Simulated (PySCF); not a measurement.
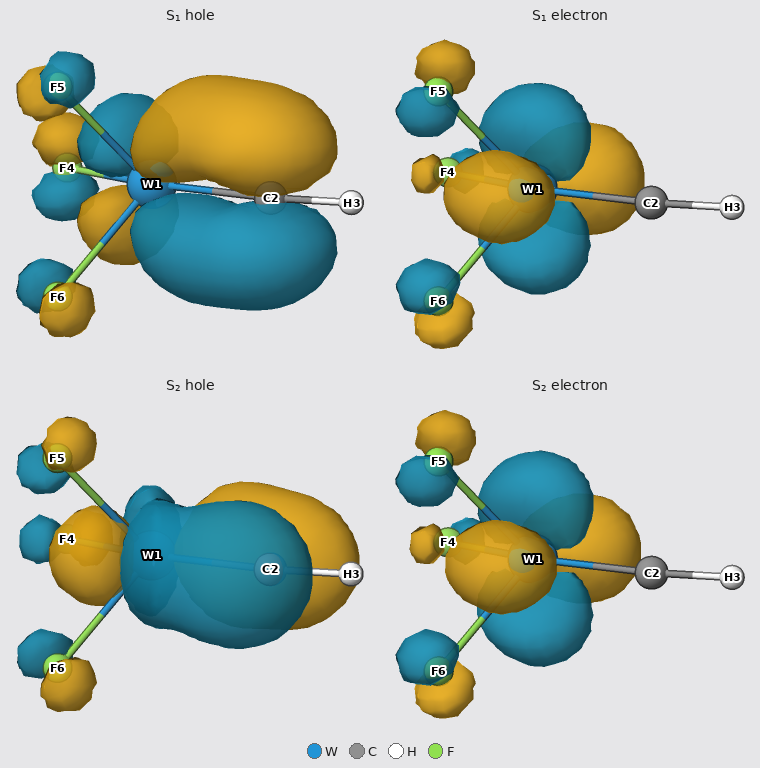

*W(CH)F3 (CHF3W). Leading natural transition orbitals (TDA singlet states).*

Method: CAM-B3LYP/def2-SVP; geometry: GFN2-xTB; program: PySCF. Core potentials replace the inner electrons of W; spin–orbit coupling isn't included. This is a single-reference result, which may miss multireference character in this system. No frequency check shows the geometry to be a minimum. GFN2-xTB bond lengths at metals and heavier atoms can be off by up to 0.1 Å and shapes distorted, which carries into these values. Without diffuse functions Rydberg states are missing, so the states' numbers hold for this basis only.

Geometry (Å), atoms numbered from 1:

```
W1      -0.0957   -0.0001   -0.1696
C2      -2.0413   -0.0006   -0.0144
H3      -3.0986   -0.0004   -0.2654
F4       1.6202   -0.0006   -0.7342
F5       0.4363   -1.3158    1.0847
F6       0.4357    1.3174    1.0829
```

Q: Describe these excited states.

A: By state:
- S₁: 0.96 eV (1287 nm), f = 0.000 (dark), mixed metal–ligand; the leading pair carries 98 %; hole on W1 (45 %) and C2 (40 %), electron on W1 (79 %) and F5 and F6 (7 % each); their centroids lie 0.9 Å apart.
- S₂: 1.11 eV (1118 nm), f = 0.002 (very weak), mixed metal–ligand; the leading pair carries 98 %; hole on W1 (44 %) and C2 (43 %), electron on W1 (79 %) and F5 and F6 (8 % each); their centroids lie 1.1 Å apart.

The PySCF run took 95 s on 1 thread of Arm Neoverse V2, with other jobs on the host, peak memory 0.52 GiB.
